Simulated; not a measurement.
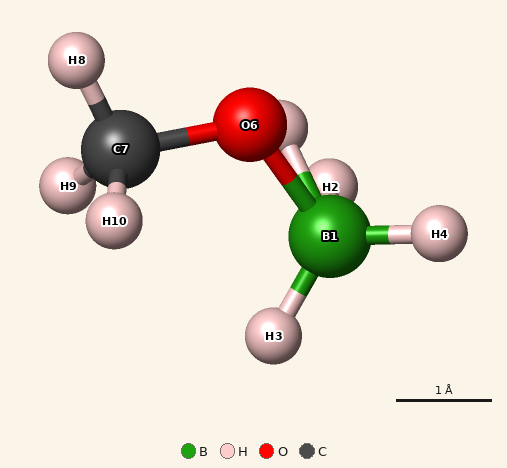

*The starting structure (ball-and-stick view, seen at a tilt; atoms are numbered from 1 in the order of the input).*

## Molecular dynamics of CH7BO (part 1 of 4)

The run: molecular dynamics of CH7BO. Method and program: RKS B3LYP/def2-SVP.

It belongs to a series of runs on one base structure; here: dynamics from the highest image of the converged band. Figures and captions count atoms from 1; the log counts them from 0 in places.

## What the program printed
```
Engine: dft, x86_64-unknown-linux-gnu
Functional definition: B3LYP
  parameter a0 = 0.2
  parameter ax = 0.72
  parameter ac = 0.81
  exchange = (1 - a0 - ax)*slater_x + ax*b88_x + a0*exact_x
  correlation = (1 - ac)*vwn_rpa_c + ac*lyp_c
855 factors; integrals over basis functions are off by at most 3.5e-4 eV
mean field evaluation 1: about -3866.2633 eV, gradient 3.9e1 eV
mean field evaluation 2: about -3863.4333 eV, gradient 5.6e1 eV
mean field evaluation 4: about -3869.9811 eV, gradient 2.0e0 eV
mean field evaluation 8: about -3869.9837 eV, gradient 1.2e-2 eV
mean field -3869.98365320 eV, -142.2192760859 hartree, gradient 7.3e-5 eV, S^2 0.000000; 0 other end points of the search recorded, 0 dependent functions left out
the calculation of the forces begins
reference -3869.98387759 eV, -142.2192843322 hartree; 13, 13 occupied and 64, 64 virtual orbitals, 855 factors
md step     0: t =     0.00 fs  T =   300.0 K  F+E_penalty+E_count = -3869.98365320 eV  E_kin = 0.310224 eV  conserved = -3869.67342920 eV  (22 SCF iters)
these checks for a lower state are left out or cut short: starts, cluster_reference, orbital_swaps, neighbouring_geometries, increment
855 factors; integrals over basis functions are off by at most 3.7e-4 eV
mean field evaluation 16: about -3869.9749 eV, gradient 3.9e-2 eV
mean field -3869.97487171 eV, -142.2189533720 hartree, gradient 4.0e-5 eV, S^2 0.000000; 0 other end points of the search recorded, 0 dependent functions left out
the calculation of the forces begins
reference -3869.97509684 eV, -142.2189616455 hartree; 13, 13 occupied and 64, 64 virtual orbitals, 855 factors
md step     1: t =     0.50 fs  T =   291.6 K  F+E_penalty+E_count = -3869.97487171 eV  E_kin = 0.301563 eV  conserved = -3869.67330895 eV  (23 SCF iters)
[... from here on the SCF iterations and repeated set-up lines of each step are left out, up to the last step ...]
md step     2: t =     1.00 fs  T =   268.4 K  F+E_penalty+E_count = -3869.95051905 eV  E_kin = 0.277564 eV  conserved = -3869.67295468 eV  (24 SCF iters)
md step     3: t =     1.50 fs  T =   235.7 K  F+E_penalty+E_count = -3869.91622349 eV  E_kin = 0.243762 eV  conserved = -3869.67246103 eV  (24 SCF iters)
md step     4: t =     2.00 fs  T =   201.0 K  F+E_penalty+E_count = -3869.87978971 eV  E_kin = 0.207824 eV  conserved = -3869.67196532 eV  (24 SCF iters)
md step     5: t =     2.50 fs  T =   171.6 K  F+E_penalty+E_count = -3869.84904373 eV  E_kin = 0.177438 eV  conserved = -3869.67160591 eV  (24 SCF iters)
md step     6: t =     3.00 fs  T =   153.0 K  F+E_penalty+E_count = -3869.82967704 eV  E_kin = 0.158204 eV  conserved = -3869.67147311 eV  (24 SCF iters)
md step     7: t =     3.50 fs  T =   147.2 K  F+E_penalty+E_count = -3869.82384319 eV  E_kin = 0.152267 eV  conserved = -3869.67157666 eV  (24 SCF iters)
md step     8: t =     4.00 fs  T =   152.9 K  F+E_penalty+E_count = -3869.82999138 eV  E_kin = 0.158141 eV  conserved = -3869.67185034 eV  (24 SCF iters)
md step     9: t =     4.50 fs  T =   166.0 K  F+E_penalty+E_count = -3869.84387836 eV  E_kin = 0.171692 eV  conserved = -3869.67218600 eV  (24 SCF iters)
md step    10: t =     5.00 fs  T =   181.6 K  F+E_penalty+E_count = -3869.86025442 eV  E_kin = 0.187782 eV  conserved = -3869.67247279 eV  (24 SCF iters)
md step    11: t =     5.50 fs  T =   195.3 K  F+E_penalty+E_count = -3869.87462077 eV  E_kin = 0.201997 eV  conserved = -3869.67262343 eV  (23 SCF iters)
md step    12: t =     6.00 fs  T =   205.1 K  F+E_penalty+E_count = -3869.88462702 eV  E_kin = 0.212039 eV  conserved = -3869.67258791 eV  (23 SCF iters)
md step    13: t =     6.50 fs  T =   211.3 K  F+E_penalty+E_count = -3869.89086005 eV  E_kin = 0.218495 eV  conserved = -3869.67236545 eV  (23 SCF iters)
md step    14: t =     7.00 fs  T =   217.4 K  F+E_penalty+E_count = -3869.89683194 eV  E_kin = 0.224818 eV  conserved = -3869.67201439 eV  (23 SCF iters)
md step    15: t =     7.50 fs  T =   228.6 K  F+E_penalty+E_count = -3869.90803428 eV  E_kin = 0.236388 eV  conserved = -3869.67164672 eV  (23 SCF iters)
md step    16: t =     8.00 fs  T =   250.3 K  F+E_penalty+E_count = -3869.93018912 eV  E_kin = 0.258798 eV  conserved = -3869.67139088 eV  (23 SCF iters)
md step    17: t =     8.50 fs  T =   286.2 K  F+E_penalty+E_count = -3869.96728824 eV  E_kin = 0.295954 eV  conserved = -3869.67133381 eV  (23 SCF iters)
md step    18: t =     9.00 fs  T =   337.3 K  F+E_penalty+E_count = -3870.02028812 eV  E_kin = 0.348806 eV  conserved = -3869.67148217 eV  (24 SCF iters)
md step    19: t =     9.50 fs  T =   401.6 K  F+E_penalty+E_count = -3870.08702096 eV  E_kin = 0.415244 eV  conserved = -3869.67177667 eV  (24 SCF iters)
md step    20: t =    10.00 fs  T =   474.8 K  F+E_penalty+E_count = -3870.16311892 eV  E_kin = 0.490975 eV  conserved = -3869.67214408 eV  (24 SCF iters)
md step    21: t =    10.50 fs  T =   551.8 K  F+E_penalty+E_count = -3870.24319127 eV  E_kin = 0.570653 eV  conserved = -3869.67253820 eV  (24 SCF iters)
md step    22: t =    11.00 fs  T =   627.3 K  F+E_penalty+E_count = -3870.32163163 eV  E_kin = 0.648698 eV  conserved = -3869.67293343 eV  (24 SCF iters)
md step    23: t =    11.50 fs  T =   696.1 K  F+E_penalty+E_count = -3870.39310771 eV  E_kin = 0.719833 eV  conserved = -3869.67327442 eV  (24 SCF iters)
md step    24: t =    12.00 fs  T =   754.3 K  F+E_penalty+E_count = -3870.45341003 eV  E_kin = 0.779979 eV  conserved = -3869.67343148 eV  (24 SCF iters)
md step    25: t =    12.50 fs  T =   800.7 K  F+E_penalty+E_count = -3870.50124386 eV  E_kin = 0.828005 eV  conserved = -3869.67323887 eV  (24 SCF iters)
md step    26: t =    13.00 fs  T =   839.1 K  F+E_penalty+E_count = -3870.54033295 eV  E_kin = 0.867661 eV  conserved = -3869.67267177 eV  (24 SCF iters)
md step    27: t =    13.50 fs  T =   877.4 K  F+E_penalty+E_count = -3870.57935630 eV  E_kin = 0.907311 eV  conserved = -3869.67204491 eV  (23 SCF iters)
md step    28: t =    14.00 fs  T =   923.8 K  F+E_penalty+E_count = -3870.62723256 eV  E_kin = 0.955327 eV  conserved = -3869.67190563 eV  (22 SCF iters)
md step    29: t =    14.50 fs  T =   979.7 K  F+E_penalty+E_count = -3870.68557623 eV  E_kin = 1.013043 eV  conserved = -3869.67253319 eV  (23 SCF iters)
md step    30: t =    15.00 fs  T =  1036.2 K  F+E_penalty+E_count = -3870.74515366 eV  E_kin = 1.071557 eV  conserved = -3869.67359716 eV  (23 SCF iters)
md step    31: t =    15.50 fs  T =  1079.5 K  F+E_penalty+E_count = -3870.79073720 eV  E_kin = 1.116276 eV  conserved = -3869.67446120 eV  (23 SCF iters)
md step    32: t =    16.00 fs  T =  1098.1 K  F+E_penalty+E_count = -3870.81021730 eV  E_kin = 1.135494 eV  conserved = -3869.67472305 eV  (23 SCF iters)
md step    33: t =    16.50 fs  T =  1089.1 K  F+E_penalty+E_count = -3870.80054941 eV  E_kin = 1.126165 eV  conserved = -3869.67438424 eV  (24 SCF iters)
md step    34: t =    17.00 fs  T =  1058.1 K  F+E_penalty+E_count = -3870.76787583 eV  E_kin = 1.094196 eV  conserved = -3869.67368004 eV  (24 SCF iters)
md step    35: t =    17.50 fs  T =  1016.5 K  F+E_penalty+E_count = -3870.72399703 eV  E_kin = 1.051107 eV  conserved = -3869.67289026 eV  (24 SCF iters)
md step    36: t =    18.00 fs  T =   976.4 K  F+E_penalty+E_count = -3870.68195974 eV  E_kin = 1.009704 eV  conserved = -3869.67225545 eV  (23 SCF iters)
md step    37: t =    18.50 fs  T =   947.9 K  F+E_penalty+E_count = -3870.65217377 eV  E_kin = 0.980227 eV  conserved = -3869.67194655 eV  (23 SCF iters)
md step    38: t =    19.00 fs  T =   935.7 K  F+E_penalty+E_count = -3870.63966521 eV  E_kin = 0.967632 eV  conserved = -3869.67203307 eV  (23 SCF iters)
md step    39: t =    19.50 fs  T =   938.5 K  F+E_penalty+E_count = -3870.64295162 eV  E_kin = 0.970482 eV  conserved = -3869.67246945 eV  (24 SCF iters)
md step    40: t =    20.00 fs  T =   949.3 K  F+E_penalty+E_count = -3870.65475350 eV  E_kin = 0.981641 eV  conserved = -3869.67311206 eV  (24 SCF iters)
md step    41: t =    20.50 fs  T =   957.9 K  F+E_penalty+E_count = -3870.66429710 eV  E_kin = 0.990550 eV  conserved = -3869.67374738 eV  (23 SCF iters)
md step    42: t =    21.00 fs  T =   954.1 K  F+E_penalty+E_count = -3870.66076568 eV  E_kin = 0.986656 eV  conserved = -3869.67410955 eV  (24 SCF iters)
md step    43: t =    21.50 fs  T =   931.8 K  F+E_penalty+E_count = -3870.63752209 eV  E_kin = 0.963594 eV  conserved = -3869.67392789 eV  (24 SCF iters)
md step    44: t =    22.00 fs  T =   892.7 K  F+E_penalty+E_count = -3870.59620497 eV  E_kin = 0.923115 eV  conserved = -3869.67309027 eV  (24 SCF iters)
md step    45: t =    22.50 fs  T =   847.5 K  F+E_penalty+E_count = -3870.54821749 eV  E_kin = 0.876333 eV  conserved = -3869.67188435 eV  (24 SCF iters)
md step    46: t =    23.00 fs  T =   811.7 K  F+E_penalty+E_count = -3870.51035986 eV  E_kin = 0.839357 eV  conserved = -3869.67100292 eV  (22 SCF iters)
md step    47: t =    23.50 fs  T =   796.8 K  F+E_penalty+E_count = -3870.49495225 eV  E_kin = 0.823908 eV  conserved = -3869.67104463 eV  (22 SCF iters)
md step    48: t =    24.00 fs  T =   802.2 K  F+E_penalty+E_count = -3870.50148331 eV  E_kin = 0.829540 eV  conserved = -3869.67194346 eV  (24 SCF iters)
md step    49: t =    24.50 fs  T =   816.6 K  F+E_penalty+E_count = -3870.51744721 eV  E_kin = 0.844386 eV  conserved = -3869.67306115 eV  (24 SCF iters)
md step    50: t =    25.00 fs  T =   825.3 K  F+E_penalty+E_count = -3870.52718338 eV  E_kin = 0.853384 eV  conserved = -3869.67379902 eV  (24 SCF iters)
md step    51: t =    25.50 fs  T =   818.6 K  F+E_penalty+E_count = -3870.52049687 eV  E_kin = 0.846536 eV  conserved = -3869.67396127 eV  (24 SCF iters)
md step    52: t =    26.00 fs  T =   795.0 K  F+E_penalty+E_count = -3870.49575959 eV  E_kin = 0.822100 eV  conserved = -3869.67366006 eV  (24 SCF iters)
md step    53: t =    26.50 fs  T =   759.5 K  F+E_penalty+E_count = -3870.45843012 eV  E_kin = 0.785336 eV  conserved = -3869.67309419 eV  (23 SCF iters)
md step    54: t =    27.00 fs  T =   721.0 K  F+E_penalty+E_count = -3870.41804132 eV  E_kin = 0.745601 eV  conserved = -3869.67244008 eV  (24 SCF iters)
md step    55: t =    27.50 fs  T =   690.0 K  F+E_penalty+E_count = -3870.38534157 eV  E_kin = 0.713489 eV  conserved = -3869.67185281 eV  (24 SCF iters)
md step    56: t =    28.00 fs  T =   675.2 K  F+E_penalty+E_count = -3870.36971852 eV  E_kin = 0.698227 eV  conserved = -3869.67149126 eV  (24 SCF iters)
md step    57: t =    28.50 fs  T =   681.9 K  F+E_penalty+E_count = -3870.37663833 eV  E_kin = 0.705134 eV  conserved = -3869.67150463 eV  (24 SCF iters)
md step    58: t =    29.00 fs  T =   709.2 K  F+E_penalty+E_count = -3870.40537184 eV  E_kin = 0.733409 eV  conserved = -3869.67196262 eV  (24 SCF iters)
md step    59: t =    29.50 fs  T =   749.8 K  F+E_penalty+E_count = -3870.44806981 eV  E_kin = 0.775310 eV  conserved = -3869.67275979 eV  (24 SCF iters)
md step    60: t =    30.00 fs  T =   791.0 K  F+E_penalty+E_count = -3870.49155363 eV  E_kin = 0.817981 eV  conserved = -3869.67357295 eV  (23 SCF iters)
md step    61: t =    30.50 fs  T =   820.4 K  F+E_penalty+E_count = -3870.52235749 eV  E_kin = 0.848401 eV  conserved = -3869.67395685 eV  (23 SCF iters)
md step    62: t =    31.00 fs  T =   831.4 K  F+E_penalty+E_count = -3870.53340730 eV  E_kin = 0.859771 eV  conserved = -3869.67363597 eV  (23 SCF iters)
md step    63: t =    31.50 fs  T =   827.0 K  F+E_penalty+E_count = -3870.52802080 eV  E_kin = 0.855186 eV  conserved = -3869.67283452 eV  (23 SCF iters)
md step    64: t =    32.00 fs  T =   816.7 K  F+E_penalty+E_count = -3870.51671874 eV  E_kin = 0.844492 eV  conserved = -3869.67222644 eV  (24 SCF iters)
md step    65: t =    32.50 fs  T =   808.1 K  F+E_penalty+E_count = -3870.50791224 eV  E_kin = 0.835600 eV  conserved = -3869.67231224 eV  (24 SCF iters)
md step    66: t =    33.00 fs  T =   800.9 K  F+E_penalty+E_count = -3870.50104530 eV  E_kin = 0.828155 eV  conserved = -3869.67289067 eV  (24 SCF iters)
md step    67: t =    33.50 fs  T =   789.0 K  F+E_penalty+E_count = -3870.48919487 eV  E_kin = 0.815846 eV  conserved = -3869.67334877 eV  (24 SCF iters)
md step    68: t =    34.00 fs  T =   767.9 K  F+E_penalty+E_count = -3870.46735107 eV  E_kin = 0.794025 eV  conserved = -3869.67332586 eV  (24 SCF iters)
md step    69: t =    34.50 fs  T =   739.3 K  F+E_penalty+E_count = -3870.43744772 eV  E_kin = 0.764526 eV  conserved = -3869.67292202 eV  (24 SCF iters)
md step    70: t =    35.00 fs  T =   710.3 K  F+E_penalty+E_count = -3870.40696645 eV  E_kin = 0.734522 eV  conserved = -3869.67244465 eV  (23 SCF iters)
md step    71: t =    35.50 fs  T =   688.8 K  F+E_penalty+E_count = -3870.38440863 eV  E_kin = 0.712275 eV  conserved = -3869.67213333 eV  (23 SCF iters)
md step    72: t =    36.00 fs  T =   680.3 K  F+E_penalty+E_count = -3870.37559042 eV  E_kin = 0.703517 eV  conserved = -3869.67207382 eV  (24 SCF iters)
md step    73: t =    36.50 fs  T =   686.6 K  F+E_penalty+E_count = -3870.38219603 eV  E_kin = 0.709957 eV  conserved = -3869.67223910 eV  (24 SCF iters)
md step    74: t =    37.00 fs  T =   705.5 K  F+E_penalty+E_count = -3870.40208979 eV  E_kin = 0.729532 eV  conserved = -3869.67255817 eV  (24 SCF iters)
md step    75: t =    37.50 fs  T =   732.5 K  F+E_penalty+E_count = -3870.43038860 eV  E_kin = 0.757430 eV  conserved = -3869.67295886 eV  (24 SCF iters)
md step    76: t =    38.00 fs  T =   761.3 K  F+E_penalty+E_count = -3870.46061617 eV  E_kin = 0.787237 eV  conserved = -3869.67337930 eV  (24 SCF iters)
md step    77: t =    38.50 fs  T =   785.2 K  F+E_penalty+E_count = -3870.48573461 eV  E_kin = 0.811981 eV  conserved = -3869.67375327 eV  (24 SCF iters)
md step    78: t =    39.00 fs  T =   798.1 K  F+E_penalty+E_count = -3870.49925778 eV  E_kin = 0.825279 eV  conserved = -3869.67397921 eV  (24 SCF iters)
md step    79: t =    39.50 fs  T =   795.9 K  F+E_penalty+E_count = -3870.49688353 eV  E_kin = 0.822975 eV  conserved = -3869.67390880 eV  (24 SCF iters)
md step    80: t =    40.00 fs  T =   778.8 K  F+E_penalty+E_count = -3870.47872751 eV  E_kin = 0.805298 eV  conserved = -3869.67342905 eV  (23 SCF iters)
md step    81: t =    40.50 fs  T =   752.6 K  F+E_penalty+E_count = -3870.45089521 eV  E_kin = 0.778246 eV  conserved = -3869.67264897 eV  (24 SCF iters)
md step    82: t =    41.00 fs  T =   727.0 K  F+E_penalty+E_count = -3870.42379147 eV  E_kin = 0.751794 eV  conserved = -3869.67199766 eV  (24 SCF iters)
md step    83: t =    41.50 fs  T =   709.9 K  F+E_penalty+E_count = -3870.40608237 eV  E_kin = 0.734140 eV  conserved = -3869.67194214 eV  (24 SCF iters)
md step    84: t =    42.00 fs  T =   701.9 K  F+E_penalty+E_count = -3870.39828954 eV  E_kin = 0.725770 eV  conserved = -3869.67251919 eV  (23 SCF iters)
md step    85: t =    42.50 fs  T =   695.3 K  F+E_penalty+E_count = -3870.39230855 eV  E_kin = 0.719038 eV  conserved = -3869.67327051 eV  (23 SCF iters)
md step    86: t =    43.00 fs  T =   680.9 K  F+E_penalty+E_count = -3870.37773813 eV  E_kin = 0.704057 eV  conserved = -3869.67368108 eV  (23 SCF iters)
md step    87: t =    43.50 fs  T =   653.3 K  F+E_penalty+E_count = -3870.34917013 eV  E_kin = 0.675606 eV  conserved = -3869.67356445 eV  (23 SCF iters)
md step    88: t =    44.00 fs  T =   615.0 K  F+E_penalty+E_count = -3870.30899697 eV  E_kin = 0.635934 eV  conserved = -3869.67306308 eV  (23 SCF iters)
md step    89: t =    44.50 fs  T =   573.4 K  F+E_penalty+E_count = -3870.26539725 eV  E_kin = 0.592943 eV  conserved = -3869.67245390 eV  (23 SCF iters)
md step    90: t =    45.00 fs  T =   537.8 K  F+E_penalty+E_count = -3870.22815892 eV  E_kin = 0.556170 eV  conserved = -3869.67198860 eV  (23 SCF iters)
md step    91: t =    45.50 fs  T =   515.4 K  F+E_penalty+E_count = -3870.20475489 eV  E_kin = 0.532932 eV  conserved = -3869.67182281 eV  (23 SCF iters)
md step    92: t =    46.00 fs  T =   508.5 K  F+E_penalty+E_count = -3870.19786137 eV  E_kin = 0.525860 eV  conserved = -3869.67200159 eV  (23 SCF iters)
md step    93: t =    46.50 fs  T =   514.6 K  F+E_penalty+E_count = -3870.20461716 eV  E_kin = 0.532143 eV  conserved = -3869.67247386 eV  (23 SCF iters)
md step    94: t =    47.00 fs  T =   526.4 K  F+E_penalty+E_count = -3870.21744686 eV  E_kin = 0.544333 eV  conserved = -3869.67311364 eV  (23 SCF iters)
md step    95: t =    47.50 fs  T =   534.2 K  F+E_penalty+E_count = -3870.22613921 eV  E_kin = 0.552410 eV  conserved = -3869.67372907 eV  (24 SCF iters)
md step    96: t =    48.00 fs  T =   528.9 K  F+E_penalty+E_count = -3870.22098589 eV  E_kin = 0.546915 eV  conserved = -3869.67407125 eV  (24 SCF iters)
md step    97: t =    48.50 fs  T =   505.6 K  F+E_penalty+E_count = -3870.19672371 eV  E_kin = 0.522831 eV  conserved = -3869.67389226 eV  (24 SCF iters)
md step    98: t =    49.00 fs  T =   467.2 K  F+E_penalty+E_count = -3870.15621110 eV  E_kin = 0.483094 eV  conserved = -3869.67311671 eV  (24 SCF iters)
md step    99: t =    49.50 fs  T =   424.7 K  F+E_penalty+E_count = -3870.11124718 eV  E_kin = 0.439197 eV  conserved = -3869.67205032 eV  (24 SCF iters)
md step   100: t =    50.00 fs  T =   393.0 K  F+E_penalty+E_count = -3870.07771815 eV  E_kin = 0.406377 eV  conserved = -3869.67134089 eV  (23 SCF iters)
md step   101: t =    50.50 fs  T =   381.5 K  F+E_penalty+E_count = -3870.06603885 eV  E_kin = 0.394534 eV  conserved = -3869.67150505 eV  (24 SCF iters)
md step   102: t =    51.00 fs  T =   388.1 K  F+E_penalty+E_count = -3870.07373117 eV  E_kin = 0.401297 eV  conserved = -3869.67243393 eV  (24 SCF iters)
md step   103: t =    51.50 fs  T =   399.8 K  F+E_penalty+E_count = -3870.08693861 eV  E_kin = 0.413436 eV  conserved = -3869.67350217 eV  (24 SCF iters)
md step   104: t =    52.00 fs  T =   401.6 K  F+E_penalty+E_count = -3870.08944105 eV  E_kin = 0.415316 eV  conserved = -3869.67412532 eV  (24 SCF iters)
md step   105: t =    52.50 fs  T =   384.2 K  F+E_penalty+E_count = -3870.07142936 eV  E_kin = 0.397321 eV  conserved = -3869.67410791 eV  (23 SCF iters)
md step   106: t =    53.00 fs  T =   347.4 K  F+E_penalty+E_count = -3870.03282001 eV  E_kin = 0.359242 eV  conserved = -3869.67357784 eV  (23 SCF iters)
md step   107: t =    53.50 fs  T =   298.7 K  F+E_penalty+E_count = -3869.98162637 eV  E_kin = 0.308844 eV  conserved = -3869.67278253 eV  (23 SCF iters)
md step   108: t =    54.00 fs  T =   249.7 K  F+E_penalty+E_count = -3869.93022091 eV  E_kin = 0.258255 eV  conserved = -3869.67196583 eV  (23 SCF iters)
md step   109: t =    54.50 fs  T =   212.8 K  F+E_penalty+E_count = -3869.89143888 eV  E_kin = 0.220103 eV  conserved = -3869.67133587 eV  (24 SCF iters)
md step   110: t =    55.00 fs  T =   197.4 K  F+E_penalty+E_count = -3869.87518342 eV  E_kin = 0.204124 eV  conserved = -3869.67105976 eV  (24 SCF iters)
md step   111: t =    55.50 fs  T =   207.4 K  F+E_penalty+E_count = -3869.88574596 eV  E_kin = 0.214506 eV  conserved = -3869.67123981 eV  (23 SCF iters)
md step   112: t =    56.00 fs  T =   240.2 K  F+E_penalty+E_count = -3869.92025394 eV  E_kin = 0.248385 eV  conserved = -3869.67186895 eV  (24 SCF iters)
```

The B3LYP/def2-SVP dynamics run behind this (10 atoms in its input) took 3.3 min (wall time) on 2 threads of Intel Xeon Platinum 8375C (Ice Lake), with a peak memory of 0.16 GiB. Launch command: `dft run input.yaml --threads 2 --pin off --max-ram 3072MiB --backend cpu --events-out ev --progress --plain --runs-dir out`. The host was shared, and the program was a development build.
